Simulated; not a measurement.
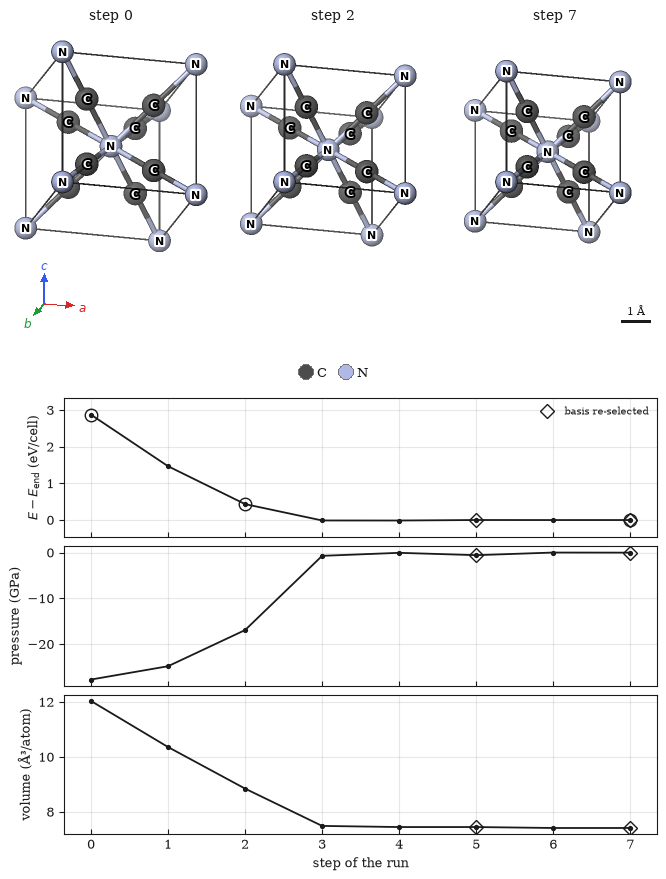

Frames of a relaxation of solid C$_{4}$N (a generated structure, set up in Im-3m) (coarse preliminary run), marked on the history of the run. The picture is a ball-and-stick view of the conventional cell (2 times the calculation's cell), seen from a free direction. Lengths and directions refer to the drawn axes.

Computed with an electronic-structure code, DFT PBE, scalar-relativistic, plane waves, PAW. (plane-wave cutoff 420 eV; k-point mesh 6 × 6 × 6; occupations gaussian; smearing width 0.1 eV; no spin polarisation; cell and atoms relaxed; force threshold 0.04 eV/Å; at most 70 steps)

### Describe the path.

The atoms keep their places relative to the cell (all moves are under 0.005 Å). The volume changes by −38.4 %, with a = b = c 4.937 → 4.201 Å (−14.9 %). Some distances before and after: C–C 2.469 → 2.101 Å, C–N 2.138 → 1.819 Å. The space group stays Im-3m (No. 229). The energy falls by 2.875 eV per cell of the calculation in 5 accepted moves (7 points after the start). All forces vanish by symmetry, so only the cell relaxes. The pressure goes from −27.73 to 0.00 GPa. At 2 points the geometry stayed and the basis and grid were re-selected for the new cell (energy shift of 13.5 meV per cell of the calculation at most each time). The run took 5.4 s on 1 thread of Intel(R) Xeon(R) Platinum 8488C (Sapphire Rapids), on a shared host, peak memory 0.38 GiB. Energy changes below include the shifts from bases selected anew. From step 0 to 2: volume −26.5 %, energy −2.440 eV per cell of the calculation. From step 2 to 7: volume −16.2 %, energy −0.435 eV per cell of the calculation.
